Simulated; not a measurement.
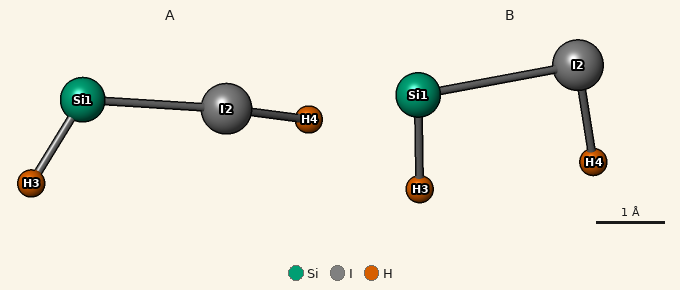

Two geometries of SiH$_{2}$I (charge +1), drawn at one scale. One is the start of a relaxation, the other its converged end. Style: ball-and-stick. Shown at a tilt.

Computed with RKS PBE-D4/def2-SVP. Set-up: force threshold 0.03 eV/Å; at most 250 steps.

**Which of the two is the end point?**

Structure B is the relaxed one. H4 moves most after the best rigid fit: 1.10 Å. By element the largest moves are H 1.10 Å, I 0.66 Å, Si 0.30 Å. Near-neighbour distances that change, for instance: Si1–I2 2.304 → 2.673 Å, Si1–H3 1.473 → 1.540 Å, I2–H4 1.700 → 1.650 Å. Bond angles that change, for instance: Si1–I2–H4 158.8° → 101.3°, I2–Si1–H3 119.8° → 86.7°. Among other motions, groups turn about Si1–I2 by about 80°. After 9 geometry steps the energy has fallen by 40.5 kcal/mol. Largest force component: 3.5 eV/Å at the start, 0.019 eV/Å at the end.

Time and hardware: the run behind this (4 atoms in its input) took 6.5 s of wall time on 2 threads of Arm Neoverse V1. Launch command: `dft run in.yaml --threads 2 --pin off --events-out ev --progress --plain --max-ram 4352MiB`. The host was shared with other jobs. The program was a development build.
